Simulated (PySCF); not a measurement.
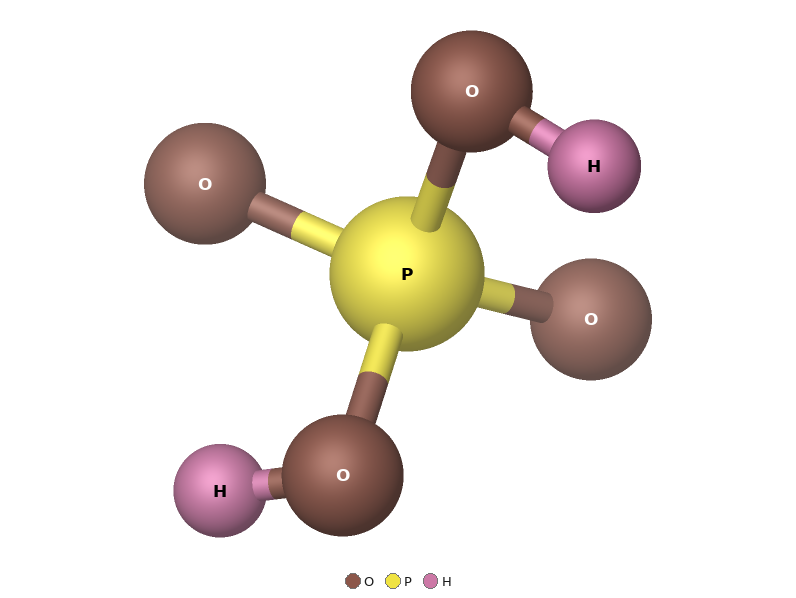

Charge −1, singlet. Geometry: a frame of a GFN2-xTB molecular-dynamics simulation, not a minimum. Properties computed with PBE0/def2-SVPD, gas phase (PySCF 2.14.0).

Give the HOMO energy (Kohn–Sham orbital) at this level.

−2.56 eV.

Estimate the mean static polarisability.

44.7 bohr³.

The TDDFT PBE0/def2-SVPD run behind this (7 atoms in its input) took 6.4 s of wall time on one thread of Arm Neoverse V2, with a peak memory of 0.57 GiB. The host was shared with other jobs, which can slow a run.
